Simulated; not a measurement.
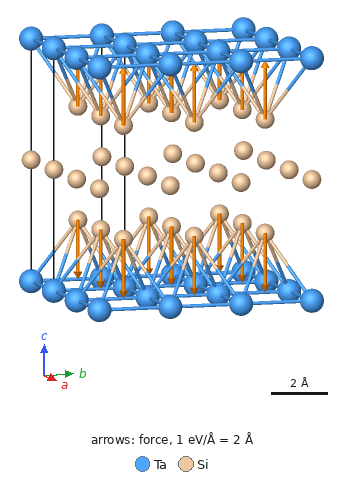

Starting geometry of crystalline TaSi₃ (a generated structure, set up in P4/mmm) (coarse preliminary run) with the computed forces as orange arrows. A ball-and-stick model of the cell of the calculation, repeated 3 × 3 × 1 with one cell outlined, seen slightly off an axis.

These are results of DFT PBE, scalar-relativistic, plane waves, PAW, not measurements. Settings: plane-wave cutoff 420 eV; k-point mesh 6 × 6 × 2; occupations gaussian; smearing width 0.1 eV; no spin polarisation; cell and atoms relaxed; force threshold 0.04 eV/Å; at most 70 steps.

What follows when this structure is relaxed?

It isn't relaxed: the largest force vector, on Si atoms, is 1.08 eV/Å. The atoms end up moving mostly along the starting forces (cosine between the two patterns 1.00). The largest moves relative to the cell, 0.057 Å, are those of Si atoms. Ta stays in place. The volume changes by −4.4 %, with a = b 2.671 → 2.819 Å (+5.5 %), c 8.792 → 7.552 Å (−14.1 %). Near-neighbour distances that change, for instance: Si–Ta 3.004 → 2.788 Å, Ta–Ta 2.671 → 2.819 Å. Bond angles that change, for instance: Ta–Si–Ta 77.9° → 91.3°. The space group stays P4/mmm (No. 123). After 7 accepted moves (8 points after the start) the energy has fallen by 248 meV per atom. The largest force component goes from 1.1 to 0.00069 eV/Å. Pressure: −2.08 GPa at the start and −0.08 GPa at the end. At 1 point the geometry stayed and the basis and grid were re-selected for the new cell (energy shift of 0.4 meV per atom at most each time). The run took 9.1 s on 1 thread of Intel(R) Xeon(R) 6975P-C (Granite Rapids) (shared host), peak memory 0.38 GiB.

Limits of the set-up: the k-point mesh may be coarse for a cell with partly filled bands.
